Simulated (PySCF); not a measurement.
**NMR shielding calculation of C5H7NSSi**

System: C5H7NSSi.
Method: GIAO HSE06/pcSseg-1 NMR shielding, non-relativistic, IEF-PCM water (PySCF 2.14.0).

The geometry comes from this level: GFN1-xTB. Figures and captions count atoms from 1; the log counts them from 0 in places.

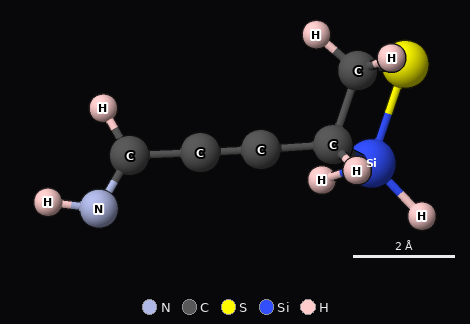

*The structure (ball-and-stick view, seen at a tilt).*

## The input
```
{"job": {"xc": "HSE06", "basis": "pcSseg-1", "solvent": "water", "kind": "nmr", "pop": false}, "charge": 0, "multiplicity": 1}
N      3.714289     0.813590     0.639104
C      2.973375     0.086729    -0.093963
C      1.566809     0.030304     0.070161
C      0.367970    -0.038008     0.220652
C     -1.071651    -0.106424     0.334818
C     -1.670774    -1.337553    -0.408238
S     -2.928599    -0.622481    -1.579200
Si    -2.156398     1.117457    -0.727577
H      4.703413     0.739552     0.388249
H      3.365675    -0.546116    -0.903228
H     -1.330983    -0.159433     1.401936
H     -0.923621    -1.878240    -0.985829
H     -2.175500    -2.025850     0.266586
H     -3.060226     1.938176     0.059757
H     -1.378192     1.996287    -1.581935
```

The first line tells a small driver script what to run in PySCF; the rest is the geometry in Å.

Launched with:
```bash
OMP_NUM_THREADS=1 python <driver script> task.json out
```

## What the program printed
```
coarse grid: 14080 points
cycle   1  E = -936.4468396163  dE =  1.080e+00  |g| = 4.297e-01  |ddm| = 4.172e+00
cycle   2  E = -936.4192409913  dE =  2.760e-02  |g| = 5.634e-01  |ddm| = 1.168e+00
cycle   3  E = -936.4886296135  dE = -6.939e-02  |g| = 1.312e-01  |ddm| = 6.716e-01
cycle   4  E = -936.4924248476  dE = -3.795e-03  |g| = 3.969e-02  |ddm| = 1.744e-01
cycle   5  E = -936.4928131901  dE = -3.883e-04  |g| = 1.217e-02  |ddm| = 5.494e-02
cycle   6  E = -936.4928404589  dE = -2.727e-05  |g| = 6.545e-03  |ddm| = 1.463e-02
cycle   7  E = -936.4928507889  dE = -1.033e-05  |g| = 1.282e-03  |ddm| = 6.538e-03
cycle   8  E = -936.4928511730  dE = -3.841e-07  |g| = 2.304e-04  |ddm| = 1.445e-03
final grid: 128312 points
cycle   9  E = -936.5478219095  dE = -3.210e-05  |g| = 6.610e-03  |ddm| = 7.408e-02
cycle  10  E = -936.5478119757  dE =  9.934e-06  |g| = 8.985e-03  |ddm| = 1.472e-02
cycle  11  E = -936.5478294987  dE = -1.752e-05  |g| = 1.747e-03  |ddm| = 9.715e-03
cycle  12  E = -936.5478305115  dE = -1.013e-06  |g| = 5.710e-04  |ddm| = 2.144e-03
cycle  13  E = -936.5478305868  dE = -7.525e-08  |g| = 1.431e-04  |ddm| = 6.629e-04
cycle  14  E = -936.5478305912  dE = -4.440e-09  |g| = 4.976e-05  |ddm| = 1.510e-04
cycle  15  E = -936.5478305917  dE = -4.868e-10  |g| = 2.574e-05  |ddm| = 6.275e-05
```

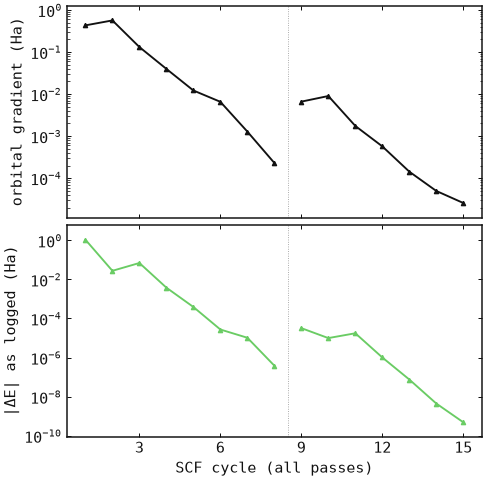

*Convergence of the self-consistent field: orbital gradient and size of the energy change against the SCF cycle. The dotted line marks the change from a coarse to the final integration grid.*

The first 8 cycles use a coarse grid, the final grid takes over at cycle 9, and the field converges after 15 cycles in all.

```
converged SCF energy = -936.5478305917

GIAO shielding tensors (ppm)
atom      isotropic    diamagn.    paramagn.     s11        s22        s33       span
  0 N     -106.338     319.954    -426.292   -482.696    -89.830    253.513    736.210
  1 C       22.468     256.556    -234.088    -94.154     29.266    132.291    226.446
  2 C       94.961     253.383    -158.422     17.672     21.552    245.658    227.987
  3 C       76.132     259.547    -183.415     -1.247      8.533    221.109    222.356
  4 C      165.025     253.144     -88.119    146.127    167.854    181.094     34.967
  5 C      141.274     250.266    -108.993    110.857    141.592    171.372     60.515
  6 S      713.624    1056.509    -342.885    530.910    647.398    962.565    431.655
  7 Si     352.772     877.931    -525.159    305.922    352.656    399.736     93.814
  8 H       20.219      26.437      -6.219     11.409     24.094     25.153     13.744
  9 H       23.321      29.855      -6.534     19.991     24.164     25.809      5.818
 10 H       27.815      29.986      -2.171     22.563     28.246     32.635     10.071
 11 H       27.712      30.541      -2.829     23.117     27.243     32.775      9.658
 12 H       27.239      29.358      -2.120     22.397     26.387     32.932     10.536
 13 H       26.024      27.808      -1.784     23.027     23.746     31.299      8.272
 14 H       26.216      28.218      -2.002     23.786     24.164     30.699      6.913
```

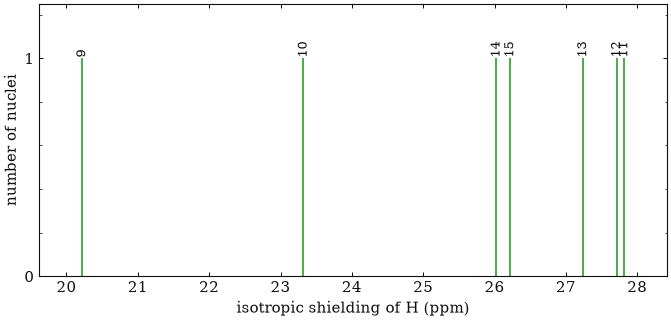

*Isotropic shieldings of the hydrogen nuclei in this fixed geometry, labelled by atom number; shielding grows to the right, so chemical shift grows to the left.*

The least shielded is H9 (20.2 ppm), the most shielded H11 (27.8 ppm).

## Results in brief

| quantity | value |
| --- | --- |
| outcome | converged |
| total energy | −936.547831 hartree |
| HOMO | −6.80 eV |
| LUMO | −1.72 eV |
| dipole moment | 1.54 D |
| isotropic shielding, N | −106.3 ppm |
| isotropic shielding, C | 22.5 to 165.0 ppm |
| isotropic shielding, S | 713.6 ppm |
| isotropic shielding, Si | 352.8 ppm |
| isotropic shielding, H | 20.2 to 27.8 ppm |
| hardware | 1 CPU thread, shared host |
| wall time | 51 s |
| peak memory | 1.1 GiB |

Hardware used: one thread of Intel Xeon Platinum 8259CL. The machine was shared with other jobs.
